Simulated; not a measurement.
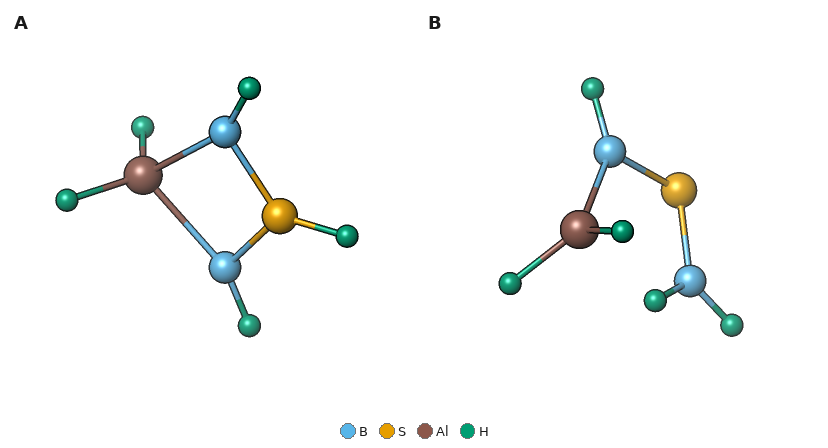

2 stationary structures of one formula. Geometries: PBE0-D4/def2-TZVP. Electronic energies: RHF-CCSD(T) (frozen core)/def2-TZVPP, without zero-point energy. No frequency run is at hand to confirm each as a minimum. Each is one conformer, not always the lowest.

Which structure is the most stable?

B is lowest; A lies 242.0 kJ/mol above it.

Give E(B) − E(A) in kJ/mol at these levels too: r2SCAN-D4/def2-TZVPP; PBE0-D4/def2-TZVP; PBE-D4/def2-TZVPP; PBE0-D4/def2-TZVPP; B3LYP-D4/def2-TZVPP; ωB97M-V/def2-TZVPP; RHF-CCSD(T) (frozen core)/def2-TZVPP.

```tsv
level	E(B) − E(A) (kJ/mol)
r2SCAN-D4/def2-TZVPP	−223.9
PBE0-D4/def2-TZVP	−228.3
PBE-D4/def2-TZVPP	−217.1
PBE0-D4/def2-TZVPP	−227.7
B3LYP-D4/def2-TZVPP	−240.4
ωB97M-V/def2-TZVPP	−243.6
RHF-CCSD(T) (frozen core)/def2-TZVPP	−242.0
```

Cost: 14 timed runs behind this (inputs of 9 atoms) took 2.7 to 63 s of wall time each (median 6.3 s), on 2 threads of Arm Neoverse V1. The hosts were shared, and the program was a development build.
